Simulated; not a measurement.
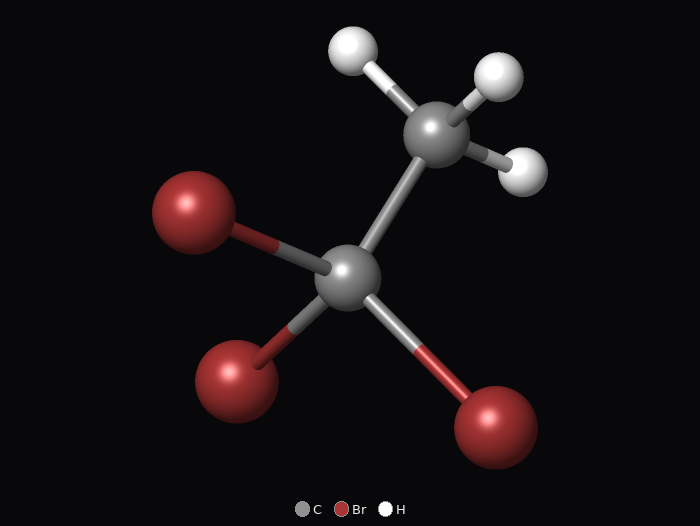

(Drawn from a calculation with the program.)

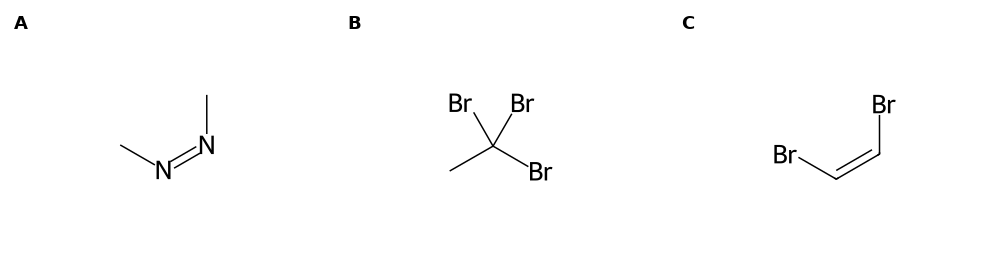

### The first picture shows one of the molecules drawn in the second. Which?

B, `CC(Br)(Br)Br`.

Timing: 3 timed runs behind this took 27 to 56 s of wall time each, on 2 threads of AMD EPYC 7R13, plus one NVIDIA H100 GPU for one of the runs. Shared hosts and GPUs; development build.
